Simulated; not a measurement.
## Electronic structure of GaHO$_{3}$Si (SMILES O[Si]12[O][Ga]1[O]2) in real space

```yaml
atoms:
  - { symbol: Ga, position_ang: [0.9134, -1.4005, 1.5571] }
  - { symbol: O, position_ang: [-1.9744, -4.4928, 1.0384] }
  - { symbol: O, position_ang: [0.3534, -3.3886, 2.1740] }
  - { symbol: O, position_ang: [-0.9375, -1.9032, 0.4603] }
  - { symbol: Si, position_ang: [-0.8925, -3.2905, 1.2101] }
  - { symbol: H, position_ang: [-2.7063, -4.3419, 0.4240] }
```

Geometry: B3LYP-D3(BJ)/def2-SVP.

These are results of an electronic-structure code, isolated molecule in a Gaussian basis; Kohn-Sham density functional theory, functional PBE0, not measurements.

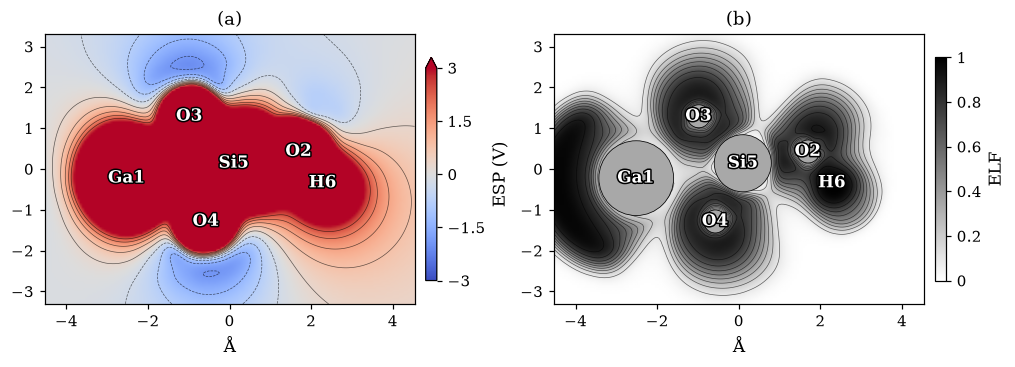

Figure 1. (a) electrostatic potential; (b) electron localisation function on the molecular plane. Grey discs cover the atomic cores in the ELF map.

**What do the fields say about this system?**

The plane passes through Ga, O, Si and H nuclei. Si–O (1.58 Å): the ELF peaks at about 0.85 between the atoms, as expected for a short, strongly polar bond. Ga–O (2.16 Å): the ELF peaks at about 0.85 in the valence shell of O, 0.6 Å from its nucleus, and is about 0.25 at the midpoint. Ga–Si (2.64 Å): the ELF is about 0.15 at the midpoint. O–H (0.97 Å): the ELF climbs to about 1 towards the hydrogen, as it does in any bond to H; an ordinary covalent bond to hydrogen. Si–O (1.63 Å): the ELF peaks at about 0.85 between the atoms, as expected for a short, strongly polar bond. The ELF also peaks beside O4, O2 and O3, away from the bonds: lone-pair regions. In this plane, outside the dense part of the molecule, the potential is most negative (−2.0 V) near O3.

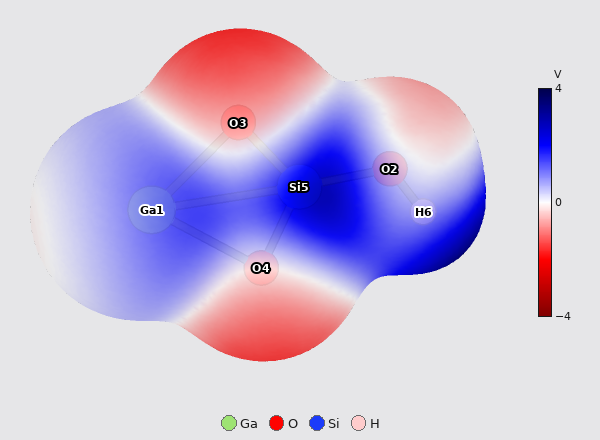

Figure 2. The molecular electrostatic potential painted on the density surface at 0.002 e/bohr³, seen across its widest extent; the colour scale runs from red (negative) to blue (positive).

**Describe the electrostatic potential map.**

The most negative region (about −1.7 V, or −39 kcal/mol for a unit charge) lies over O3, the most positive (about +3.4 V, or +78 kcal/mol for a unit charge) over H6. O3 is a likely acceptor of a hydrogen bond.

**What dipole moment does the calculation give?**

Its dipole moment is 1.88 D.

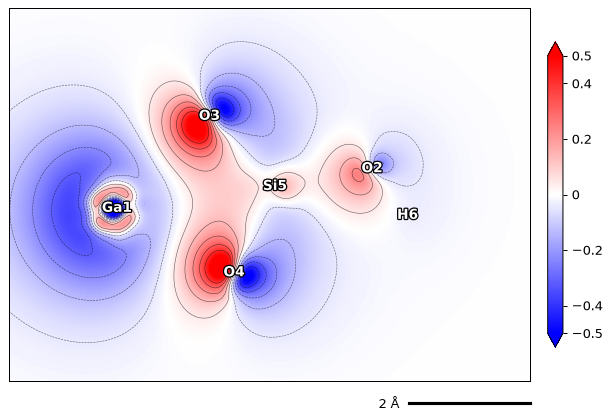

Figure 3. The HOMO on the molecular plane (values in Å⁻³ᐟ²; the overall sign is arbitrary).

**What is the character of this orbital?**

It lies mainly on Ga1 (about 75 %), O4 (about 10 %) and O3 (about 10 %); it is symmetric in the molecular plane (an in-plane orbital: σ, lone-pair or in-plane π type). Its energy is −7.11 eV.

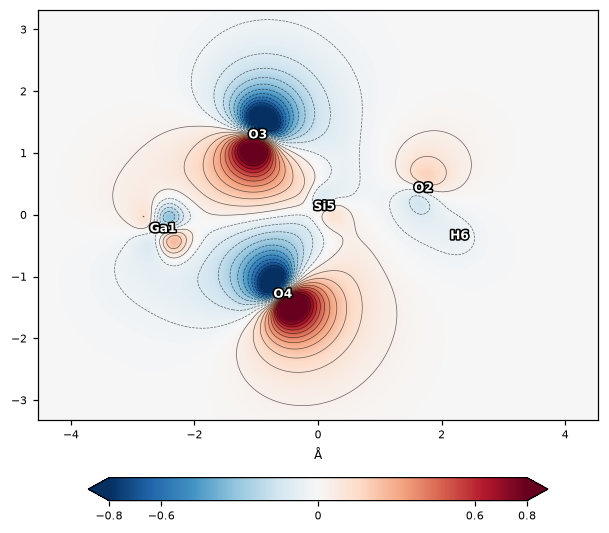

Figure 4. The HOMO−1 on the molecular plane (values in Å⁻³ᐟ²; the overall sign is arbitrary).

**What is the character of this orbital?**

Its weight (Hirshfeld) is mainly on O4 (about 45 %) and O3 (about 40 %); it is symmetric in the molecular plane (an in-plane orbital: σ, lone-pair or in-plane π type); largely a combination of lone pairs on O4 and O3. Its energy is −8.74 eV.

Timing: the run behind this (6 atoms in its input) took 20 s (wall time) on one thread of Arm Neoverse V1. Launch command: `dft run input.yaml --threads 1 --pin off --max-ram 2610MiB --events-out events.jsonl --progress --plain --runs-dir runs`. The host was shared, and the program was a development build.
